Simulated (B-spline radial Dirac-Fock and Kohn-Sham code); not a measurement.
Neutral Og. Method: Dirac partial waves in the static Dirac–Fock field with Furness–McCarthy exchange, no polarisation or absorption (computed with a radial B-spline solver).

Before looking at the plot, say what to expect. Its caption: Integrated elastic and transport cross sections for electrons against energy.

The elastic and first transport cross sections are 45.0 and 24.8 bohr² at 53.5 eV, 7.40 and 0.803 bohr² at 4.06 keV and 1.15 and 0.00678 bohr² at 132 keV. Their ratio rises overall from 1.8 to 170 as the scattering turns forward. The model is rough under about 200 eV.

The result:

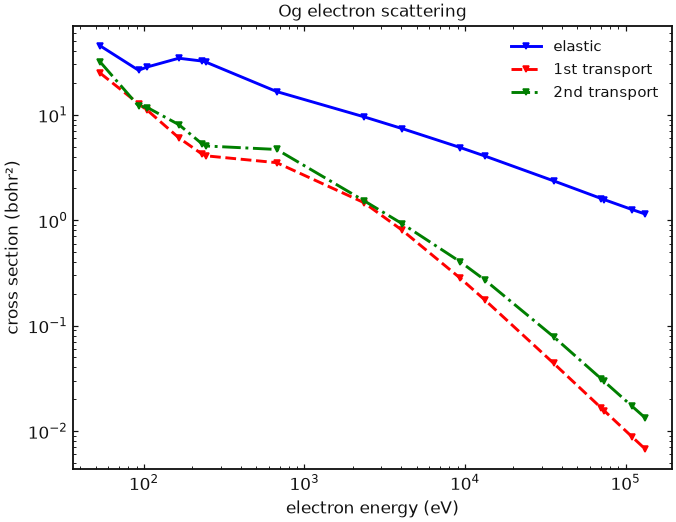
